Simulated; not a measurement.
# States layer by layer in Rb/Pd(100)

The density of states of Rb/Pd(100), projected onto the atoms of each layer (PBE, 6 × 6 k-points in the plane). Symbols along the top name the layers, the dashed line is the Fermi level. The brightest or darkest 1 % of values share one colour.

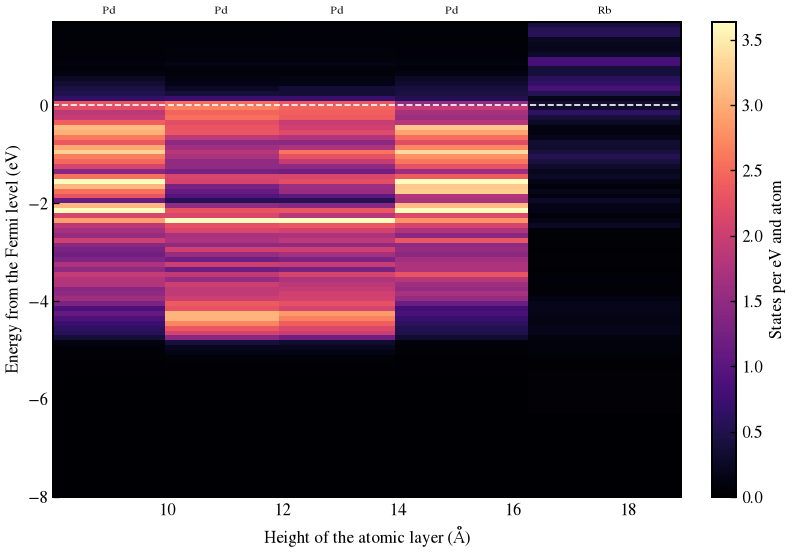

The filled Rb states in this window gather around −1.1 eV: 43 % of them lie within 0.75 eV of it. Within 1 eV of the Fermi level the Pd layer at 9.0 Å has the most states, 1.53 per eV and atom, and the Rb layer at 17.6 Å (one atom a cell, where full layers have four) the fewest, 0.43. There is one Rb atom to 30.3 Å² of surface. Rb sits on the upper face alone, in hollows; whether it would rather sit elsewhere isn't told here. The lower face is bare. Only some of the empty bands were computed, so the map stops below the last of them and may lack states near its top.

Measured cost: 8.7 min on 4 threads of Arm Neoverse N1, shared host (relaxation of atoms and DOS, PBE, RbPd16, 17 atoms, k-mesh 6×6×1, cutoff 420 eV).
